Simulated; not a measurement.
Single-point calculation, with input and output: SrCl2

The run: single-point calculation of SrCl2 (P-3m1, 3 atoms in the cell). Method and program: independent-particle optics of PBE with spin-orbit coupling bands, plane waves, PAW.

The structure was built on a prototype by a generator. The geometry comes from this level: r2scan-rvv10.

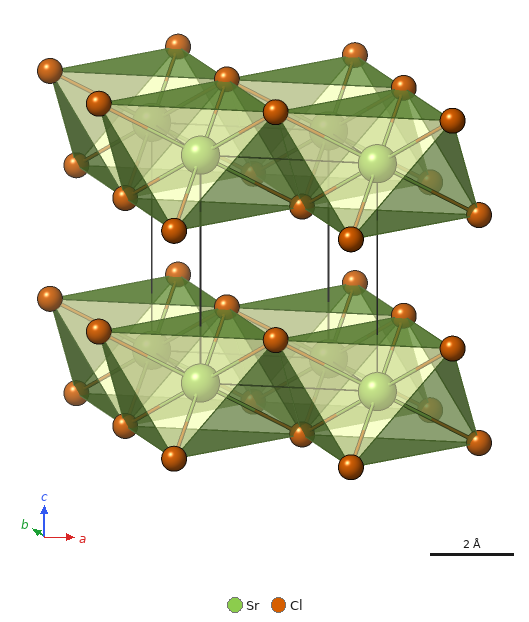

Fig. 1: The structure (polyhedral view of the cell of the calculation, seen slightly off an axis; polyhedra are completed across the faces of the cell). An atom can appear more than once, as a periodic image.

Key numbers

- outcome: converged
- space group (tolerance 0.01 Å): P-3m1 (164)
- electrons treated: 24
- free energy: −5711.1749 eV
- Fermi energy: 1.918 eV
- gap on the k-point mesh: 5.16 eV
- net moment of the cell: 0.00 μB
- integrated absolute moment: 0.00 μB
- hardware: 4 threads of Arm Neoverse V1, 24 GiB of memory available, shared host
- wall time: 4.3 min (CPU time 9.9 min)
- peak memory: 0.96 GiB

Input
```yaml
crystal:
  lattice:
    - [4.4072489055, 0.0, 0.0]
    - [-2.2036244528, 3.816789513, 0.0]
    - [0.0, 0.0, 5.5960650195]
  atoms:
    - { symbol: Sr, position: [0.0, 0.0, 0.0] }
    - { symbol: Cl, position: [0.3333333333, 0.6666666667, 0.2486950203] }
    - { symbol: Cl, position: [0.6666666667, 0.3333333333, 0.7513049797] }
kpoints:
  mp_grid: { grid: [6, 6, 4] }
hamiltonian:
  xc: pbe
scf:
  occupations: { method: fixed }
  n_extra_bands: 28
magnetization:
  noncollinear: true
  spin_orbit: true
output:
  optics: { e_range: [0, 20], de: 0.05, sigma: 0.1, bands: scf }
  write_density: true
  write_potential: true
  elf: true
  volumetric_format: npy
```

Launched with:
```bash
dft run input.yaml --threads 4 --pin off --max-ram 3686MiB --backend cpu --events-out ev --progress --plain --runs-dir out
```

The program's output
```
scf.n_extra_bands = 28 over 24 filled bands (N_el = 24.0): the run solves 52 bands
Engine: dft, aarch64-unknown-linux-gnu
Pseudopotentials: kind: paw_fr
Pseudopotential: Sr, paw_fr, valence charge 10, recommended cutoff 420 eV (normal), Sr.paw#standard-fr
Pseudopotential: Cl, paw_fr, valence charge 7, recommended cutoff 420 eV (normal), Cl.paw#standard-fr
Functional definition: PBE
  parameter kappa = 0.804
  parameter beta = 0.06672455060314922
  exchange = pbe_x(kappa = kappa, mu = beta*pi^2/3)
  correlation = pbe_c(beta = beta)
non-collinear run that drives no moment, with spin-orbit: no starting moment large enough to seed its density (crystal.atoms[].spin), no starting occupations that ask for one, no magnetisation constraint and no magnetic field, so the semilocal B_xc is pinned to zero
Crystal: 3 atoms, lattice volume = 94.134 Å³
Basis set: ecut = 420 eV, 1825 PW (Γ)
Bands: 52, of which v1, the nominal top of the filled ones, is band 24 counted from 1 (23 counted from 0)
Symmetry: 12 space group operations + 12 with time reversal
Magnetic group: BNS 164.86 (UNI 1316), of the structure as read, at distance tolerance 4.5e-5 Å
k-points: 24 of 144
Projection manifold: j_resolved (fully-relativistic pseudo-atomic orbitals)
Non-local potential: Sr, projectors of the file, l = 0: 3, l = 1: 4, l = 2: 4
Non-local potential: Cl, projectors of the file, l = 0: 2, l = 1: 4, l = 2: 4
PAW form: soft (Blöchl's): semilocal exchange-correlation on the pseudo side does not see the compensation charge
PAW one-centre angular grid: Sr, 110 points (default); XC on 64 Gauss nodes
PAW one-centre angular grid: Cl, 110 points (default); XC on 64 Gauss nodes
Initial density: superposition of atomic densities (chi_scale 0.1, normalization cell, long waves kept (reshape's long-wave potential 0.02 eV rms))
Initial wavefunctions: pseudopotential atomic-orbital guess
Functional: x = pbe(κ = 0.804, μ = 0.2195149727645171), c = pbe(β = 0.06672455060314922)
SCF iter   1: F=—  HF=-5712.911145 eV  |F-HF|=—  |Δ(HF+E_count)|=         —  Δρ=4.58e-2  dr2=5.09e0  dr2_m=0.00e0 (ungated)  ethr=3.10e-3  |M|=0.00e0 ∫|m|=0.00e0 μB  |m|>n=0.0e0 m-floor=0.0e0 τ_xc=0.0e0  β_m=0.30  ⟨swp⟩=6.9  Hψ=2692  notcnv=0  defer=554
preconditioner: auto → Resta (q_TF=auto, 2.173 Å⁻¹)  ε∞=2.3  [insulator: Δε(μ)=3.885 eV  Ē_g=13.582 eV  n_scr=20 (ndim 8)  ℏωp=15.3 eV  f_vac=0.000  ε∞_Penn≈2.3]
spin=Noncollinear: Resta preconditioning applied to the charge; magnetization (m_x, m_y, m_z) channels mix plain (no charge-response kernel on spin).
SCF iter   2: F=—  HF=-5711.682393 eV  |F-HF|=—  |Δ(HF+E_count)|=    1.23e0  Δρ=2.39e-2  dr2=1.46e0  dr2_m=0.00e0 (ungated)  ethr=3.10e-3  |M|=0.00e0 ∫|m|=0.00e0 μB  |m|>n=0.0e0 m-floor=0.0e0 τ_xc=0.0e0  β_m=0.46  ⟨swp⟩=4.0  Hψ=1142  notcnv=0  defer=556
SCF iter   3: F=—  HF=-5711.176296 eV  |F-HF|=—  |Δ(HF+E_count)|=   5.06e-1  Δρ=7.35e-3  dr2=9.80e-2  dr2_m=0.00e0 (ungated)  ethr=3.10e-3  |M|=0.00e0 ∫|m|=0.00e0 μB  |m|>n=0.0e0 m-floor=0.0e0 τ_xc=0.0e0  β_m=0.65  ⟨swp⟩=4.2  Hψ=882  notcnv=0  defer=558
SCF iter   4: F=—  HF=-5711.173002 eV  |F-HF|=—  |Δ(HF+E_count)|=   3.29e-3  Δρ=3.00e-3  dr2=1.09e-2  dr2_m=0.00e0 (ungated)  ethr=4.08e-4  |M|=0.00e0 ∫|m|=0.00e0 μB  |m|>n=0.0e0 m-floor=0.0e0 τ_xc=0.0e0  β_m=0.73  ⟨swp⟩=3.5  Hψ=921  notcnv=0  defer=570
SCF iter   5: F=—  HF=-5711.174120 eV  |F-HF|=—  |Δ(HF+E_count)|=   1.12e-3  Δρ=5.24e-4  dr2=4.37e-4  dr2_m=0.00e0 (ungated)  ethr=4.56e-5  |M|=0.00e0 ∫|m|=0.00e0 μB  |m|>n=0.0e0 m-floor=0.0e0 τ_xc=0.0e0  β_m=0.79  ⟨swp⟩=4.0  Hψ=719  notcnv=0  defer=572
SCF iter   6: F=—  HF=-5711.174724 eV  |F-HF|=—  |Δ(HF+E_count)|=   6.04e-4  Δρ=1.93e-4  dr2=3.68e-5  dr2_m=0.00e0 (ungated)  ethr=1.82e-6  |M|=0.00e0 ∫|m|=0.00e0 μB  |m|>n=0.0e0 m-floor=0.0e0 τ_xc=0.0e0  β_m=0.90  ⟨swp⟩=3.1  Hψ=801  notcnv=0  defer=576
SCF iter   7: F=—  HF=-5711.174828 eV  |F-HF|=—  |Δ(HF+E_count)|=   1.04e-4  Δρ=4.85e-5  dr2=3.13e-6  dr2_m=0.00e0 (ungated)  ethr=1.53e-7  |M|=0.00e0 ∫|m|=0.00e0 μB  |m|>n=0.0e0 m-floor=0.0e0 τ_xc=0.0e0  β_m=0.95  ⟨swp⟩=2.0  Hψ=705  notcnv=0  defer=576
SCF iter   8: F=—  HF=-5711.174825 eV  |F-HF|=—  |Δ(HF+E_count)|=   3.18e-6  Δρ=1.11e-5  dr2=1.31e-7  dr2_m=0.00e0 (ungated)  ethr=1.31e-8  |M|=0.00e0 ∫|m|=0.00e0 μB  |m|>n=0.0e0 m-floor=0.0e0 τ_xc=0.0e0  β_m=0.95  ⟨swp⟩=2.0  Hψ=668  notcnv=0  defer=570
SCF iter   9: F=—  HF=-5711.174902 eV  |F-HF|=—  |Δ(HF+E_count)|=   7.77e-5  Δρ=2.06e-6  dr2=6.19e-9  dr2_m=0.00e0 (ungated)  ethr=5.45e-10  |M|=0.00e0 ∫|m|=0.00e0 μB  |m|>n=0.0e0 m-floor=0.0e0 τ_xc=0.0e0  β_m=0.98  ⟨swp⟩=2.7  Hψ=894  notcnv=0  defer=550
SCF iter  10: F=—  HF=-5711.174902 eV  |F-HF|=—  |Δ(HF+E_count)|=   1.63e-9  Δρ=2.10e-7  dr2=6.23e-11  dr2_m=0.00e0 (ungated)  ethr=2.58e-11  |M|=0.00e0 ∫|m|=0.00e0 μB  |m|>n=0.0e0 m-floor=0.0e0 τ_xc=0.0e0  β_m=0.99  ⟨swp⟩=2.0  Hψ=641  notcnv=0  defer=550
SCF iter  11: F=-5711.174902 eV  HF=-5711.174902 eV  |F-HF|=6.37e-12  |Δ(HF+E_count)|=  7.28e-11  Δρ=6.83e-8  dr2=7.46e-12  dr2_m=0.00e0 (ungated)  ethr=1.00e-12  |M|=0.00e0 ∫|m|=0.00e0 μB  |m|>n=0.0e0 m-floor=0.0e0 τ_xc=0.0e0  ⟨swp⟩=16.4  Hψ=4941  notcnv=0
SCF 1 converged in 11 iterations: F = -5711.174902 eV  dr2 = 7.46e-12
  greatest PAW one-centre occupation: 0.987 electrons in one spin orbital (limit 2), on the Sr atom at site 0 (counted from 0), in its partial waves of l = 0
```

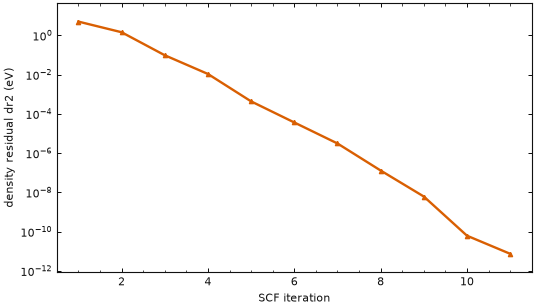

Fig. 2: Convergence of the self-consistent field: density residual dr2 against the SCF iteration. The residual falls at every step.

```
Optics k sum: 0 of 24 k-points
Optics k sum: 2 of 24 k-points
Optics k sum: 3 of 24 k-points
Optics k sum: 4 of 24 k-points
Optics k sum: 5 of 24 k-points
Optics k sum: 6 of 24 k-points
Optics k sum: 8 of 24 k-points
Optics k sum: 9 of 24 k-points
Optics k sum: 10 of 24 k-points
Optics k sum: 11 of 24 k-points
Optics k sum: 12 of 24 k-points
Optics k sum: 14 of 24 k-points
Optics k sum: 15 of 24 k-points
Optics k sum: 16 of 24 k-points
Optics k sum: 17 of 24 k-points
Optics k sum: 18 of 24 k-points
Optics k sum: 20 of 24 k-points
Optics k sum: 21 of 24 k-points
Optics k sum: 22 of 24 k-points
Optics k sum: 23 of 24 k-points
Optics k sum: 24 of 24 k-points
Optics k sum: 0 of 24 k-points
Optics k sum: 2 of 24 k-points
Optics k sum: 3 of 24 k-points
Optics k sum: 4 of 24 k-points
Optics k sum: 5 of 24 k-points
Optics k sum: 6 of 24 k-points
Optics k sum: 8 of 24 k-points
Optics k sum: 9 of 24 k-points
Optics k sum: 10 of 24 k-points
Optics k sum: 11 of 24 k-points
Optics k sum: 12 of 24 k-points
Optics k sum: 14 of 24 k-points
Optics k sum: 15 of 24 k-points
Optics k sum: 16 of 24 k-points
Optics k sum: 17 of 24 k-points
Optics k sum: 18 of 24 k-points
Optics k sum: 20 of 24 k-points
Optics k sum: 21 of 24 k-points
Optics k sum: 22 of 24 k-points
Optics k sum: 23 of 24 k-points
Optics k sum: 24 of 24 k-points
SCF converged after 11 iterations
Magnetization: |M| = 0.0000 μB,  M = (+0.0000, +0.0000, +0.0000) μB
Absolute magnetization: 0.0000 μB (∫|m|)
  site 0: m = (+0.0000, +0.0000, +0.0000) μB, |m| = 0.0000 μB  (R = 1.20 Å)
  site 1: m = (+0.0000, +0.0000, +0.0000) μB, |m| = 0.0000 μB  (R = 1.20 Å)
  site 2: m = (+0.0000, +0.0000, +0.0000) μB, |m| = 0.0000 μB  (R = 1.20 Å)
Free energy (F): -5711.174902 eV
Harris-Foulkes:  -5711.174902 eV  (|F-HF|=6.37e-12)
Internal energy: -5711.174902 eV  (E = F + TS)
E sigma→0 (E₀):  -5711.174902 eV
Fermi energy:    1.918133 eV
--- Per-component energies (eV) ---
  E_band       = -170.639966
  E_kinetic    = 568.714590
  E_local      = -1312.643788  (includes V_loc(G=0)·N_el)
  E_nonlocal   = 259.054260
  E_hartree    = 378.301960
  E_xc         = -388.880478
  E_vxc        = -407.739464  (∫ρ·V_xc dr)
  E_paw        = -4014.014334  (= ΣΔE_a)
  E_vpaw       = -34.629658  (= ΣTr[D̂ρ^β])
  E_aug_tail   = 0.000179  (compensation charges beyond the density's cutoff)
  E_ewald      = -1201.707291
  E_smearing   = -0.000000  (= −TS)
  E_closure    = 0.000000  (closes the sum)
  Σ components = -5711.174902   (vs F -5711.174902, Δ=0.00e0)
--- Band table (eV; the first three rows and the last of 24) ---
  k-point 0: bands = ["-30.6863", "-30.6863", "-13.5423", "-13.5423", "-12.5268", "-12.5268", "-12.3071", "-12.3071", "-11.0123", "-11.0123", "-10.2840", "-10.2840", "-0.0185", "-0.0185", "0.4359", "0.4359", "0.4984", "0.4984", "1.3973", "1.3973", "1.5031", "1.5031", "1.9181", "1.9181", "7.0744", "7.0744", "8.6063", "8.6063", "8.6082", "8.6082", "9.3401", "9.3401", "9.4744", "9.4744", "10.1973", "10.1973", "10.1998", "10.1998", "12.7345", "12.7345", "12.7974", "12.7974", "15.0661", "15.0661", "16.6878", "16.6878", "16.8076", "16.8076", "16.8856", "16.8856", "16.9173", "16.9173"]
  k-point 1: bands = ["-30.6863", "-30.6863", "-13.5459", "-13.5459", "-12.5366", "-12.5366", "-12.3069", "-12.3069", "-10.9394", "-10.9394", "-10.3495", "-10.3495", "0.1853", "0.1853", "0.4954", "0.4954", "0.5564", "0.5564", "1.3098", "1.3098", "1.4205", "1.4205", "1.5522", "1.5522", "7.6494", "7.6494", "8.4714", "8.4714", "8.4746", "8.4746", "9.2819", "9.2819", "9.7622", "9.7622", "10.4218", "10.4218", "10.4238", "10.4238", "12.9886", "12.9886", "13.0704", "13.0704", "13.4879", "13.4879", "15.7451", "15.7451", "15.7779", "15.7779", "16.6758", "16.6758", "16.8859", "16.8859"]
  k-point 2: bands = ["-30.6863", "-30.6863", "-13.5496", "-13.5496", "-12.5461", "-12.5461", "-12.3068", "-12.3068", "-10.8460", "-10.8460", "-10.4357", "-10.4357", "0.5331", "0.5331", "0.6270", "0.6270", "0.6430", "0.6430", "0.9554", "0.9554", "1.2419", "1.2419", "1.3257", "1.3257", "8.3495", "8.3495", "8.3529", "8.3529", "8.5396", "8.5396", "9.1483", "9.1483", "9.7766", "9.7766", "10.6962", "10.6962", "10.7008", "10.7008", "12.6857", "12.6857", "13.0309", "13.0309", "13.1337", "13.1337", "15.5545", "15.5545", "16.0304", "16.0304", "16.0366", "16.0366", "16.5206", "16.5206"]
  k-point 23: bands = ["-30.6761", "-30.6761", "-13.6285", "-13.6285", "-12.6558", "-12.6558", "-12.4851", "-12.4851", "-10.5180", "-10.5180", "-10.4352", "-10.4352", "0.2803", "0.2803", "0.2890", "0.2890", "0.5065", "0.5065", "0.9105", "0.9105", "1.4045", "1.4045", "1.4322", "1.4322", "9.0654", "9.0654", "9.0927", "9.0927", "9.2139", "9.2139", "10.5629", "10.5629", "10.6878", "10.6878", "10.7000", "10.7000", "11.8609", "11.8609", "12.0128", "12.0128", "12.0588", "12.0588", "13.3854", "13.3854", "13.4054", "13.4054", "15.3407", "15.3407", "15.5588", "15.5588", "16.5716", "16.5716"]
```

File v_z.tsv
```
# z_ang	v_es[eV]	v_tot[eV]	b_x[eV]	b_y[eV]	b_z[eV]
# format = dft-planar-average/11
# xc	pbe
# density_cutoff_ev	1680
# datasets	Sr=:simpson_from_first_knot:soft	Cl=:simpson_from_first_knot:soft
# lattice	4.407248906	0.000000000	0.000000000
# lattice	-2.203624453	3.816789513	0.000000000
# lattice	0.000000000	0.000000000	5.596065020
# sites	3
# site	38	0.000000000	0.000000000	0.000000000
# site	17	-0.000000000	2.544526342	1.391713504
# site	17	2.203624453	1.272263171	4.204351516
0.000000	-7.930323e0	-1.777498e1	0.000000e0	0.000000e0	0.000000e0
0.139902	-7.292880e0	-1.709385e1	0.000000e0	0.000000e0	0.000000e0
0.279803	-5.558868e0	-1.524714e1	0.000000e0	0.000000e0	0.000000e0
0.419705	-3.222936e0	-1.276213e1	0.000000e0	0.000000e0	0.000000e0
0.559607	-1.026115e0	-1.042355e1	0.000000e0	0.000000e0	0.000000e0
0.699508	3.069509e-1	-8.963700e0	0.000000e0	0.000000e0	0.000000e0
0.839410	6.670690e-1	-8.483261e0	0.000000e0	0.000000e0	0.000000e0
0.979311	4.978559e-1	-8.547874e0	0.000000e0	0.000000e0	0.000000e0
1.119213	2.944311e-1	-8.673133e0	0.000000e0	0.000000e0	0.000000e0
1.259115	3.005543e-1	-8.578603e0	0.000000e0	0.000000e0	0.000000e0
1.399016	6.015770e-1	-8.109001e0	0.000000e0	0.000000e0	0.000000e0
1.538918	1.266398e0	-7.164182e0	0.000000e0	0.000000e0	0.000000e0
1.678820	2.288018e0	-5.745087e0	0.000000e0	0.000000e0	0.000000e0
1.818721	3.613906e0	-3.939404e0	0.000000e0	0.000000e0	0.000000e0
1.958623	5.126251e0	-1.877065e0	0.000000e0	0.000000e0	0.000000e0
2.098524	6.592077e0	1.737519e-1	0.000000e0	0.000000e0	0.000000e0
2.238426	7.698304e0	1.843912e0	0.000000e0	0.000000e0	0.000000e0
2.378328	8.346991e0	3.000164e0	0.000000e0	0.000000e0	0.000000e0
2.518229	8.716069e0	3.774984e0	0.000000e0	0.000000e0	0.000000e0
2.658131	8.910929e0	4.229751e0	0.000000e0	0.000000e0	0.000000e0
2.798033	8.971244e0	4.376231e0	0.000000e0	0.000000e0	0.000000e0
2.937934	8.910929e0	4.229751e0	0.000000e0	0.000000e0	0.000000e0
3.077836	8.716069e0	3.774984e0	0.000000e0	0.000000e0	0.000000e0
3.217737	8.346991e0	3.000164e0	0.000000e0	0.000000e0	0.000000e0
3.357639	7.698304e0	1.843912e0	0.000000e0	0.000000e0	0.000000e0
3.497541	6.592077e0	1.737519e-1	0.000000e0	0.000000e0	0.000000e0
3.637442	5.126251e0	-1.877065e0	0.000000e0	0.000000e0	0.000000e0
3.777344	3.613906e0	-3.939404e0	0.000000e0	0.000000e0	0.000000e0
3.917246	2.288018e0	-5.745087e0	0.000000e0	0.000000e0	0.000000e0
4.057147	1.266398e0	-7.164182e0	0.000000e0	0.000000e0	0.000000e0
4.197049	6.015770e-1	-8.109001e0	0.000000e0	0.000000e0	0.000000e0
4.336950	3.005543e-1	-8.578603e0	0.000000e0	0.000000e0	0.000000e0
4.476852	2.944311e-1	-8.673133e0	0.000000e0	0.000000e0	0.000000e0
4.616754	4.978559e-1	-8.547874e0	0.000000e0	0.000000e0	0.000000e0
4.756655	6.670690e-1	-8.483261e0	0.000000e0	0.000000e0	0.000000e0
4.896557	3.069509e-1	-8.963700e0	0.000000e0	0.000000e0	0.000000e0
5.036459	-1.026115e0	-1.042355e1	0.000000e0	0.000000e0	0.000000e0
5.176360	-3.222936e0	-1.276213e1	0.000000e0	0.000000e0	0.000000e0
5.316262	-5.558868e0	-1.524714e1	0.000000e0	0.000000e0	0.000000e0
5.456163	-7.292880e0	-1.709385e1	0.000000e0	0.000000e0	0.000000e0
```

File optics_head.txt
```
# E[eV]	eps2_xx	eps2_yy	eps2_zz	eps2_xy	eps2_xz	eps2_yz	eps1_xx	eps1_yy	eps1_zz	eps1_xy	eps1_xz	eps1_yz	loss_summed_bands_xx	loss_summed_bands_yy	loss_summed_bands_zz
# format = dft-optics/6
# eps_inf(xx yy zz) = 2.895569 2.895569 2.681689
# eps_inf_bands = summed_by_request
# eps_inf_summed_bands(xx yy zz) = 2.895569 2.895569 2.681689
# k_sum = mesh_cells
# eps2_relative_error = 0.0024
# eps_inf_relative_error = 0.0037
# f_sum_n_eff(xx yy zz) = 16.372649 16.372649 15.931944 of n_electrons = 24.000000
# f_sum_n_eff_momentum_only(xx yy zz) = 19.925242 19.925242 19.322576
# loss_f_sum_n_eff(xx yy zz) = 16.372976 16.372976 15.932343
# perfect_screening_sum(xx yy zz) = 0.654645 0.654645 0.627101
# perfect_screening_sum_on_rows(xx yy zz) = 0.654668 0.654668 0.627101
# the maxima of the summed bands' own loss function (the loss_summed_bands columns) are measured between the rows too: peak_sampling_summed_bands says what part of their heights the rows count for, and missed_extrema_summed_bands lists those of which they count for under four fifths, the half width
# peak_sampling_summed_bands_xx(least_part_sampled least_sampled_at_ev n_extrema n_missed) = 9.815151e-1 16.839301924916995 16 0
# peak_sampling_summed_bands_yy(least_part_sampled least_sampled_at_ev n_extrema n_missed) = 9.815151e-1 16.839301924916995 16 0
# peak_sampling_summed_bands_zz(least_part_sampled least_sampled_at_ev n_extrema n_missed) = 9.931303e-1 16.59058762970417 16 0
# n_bands = 52
# the loss_summed_bands columns' heights are not shown to be converged in n_bands (the SCF's count)
# valid_up_to_ev = 14.138701
# loss_band_truncation_warned_of = loss_summed_bands_xx loss_summed_bands_yy loss_summed_bands_zz
# least_direct_gap_ev = 5.156253e0 at k(fractional) = 0.000000 0.000000 0.000000, k_point = 0, channel = 0, bands = 23 24 (counted from 0)
# evaluated_top_ev = 48.950000
# all_electron_strengths = true
```

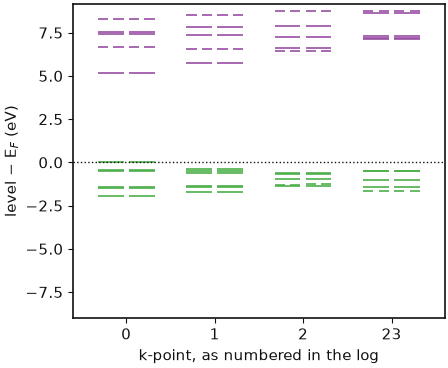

Fig. 3: Kohn–Sham levels near the Fermi level (dotted) at the few k-points that the log prints; levels within 0.02 eV of each other stand side by side. Among these points the highest filled and lowest empty levels are 5.16 eV apart, which is the gap on the mesh.
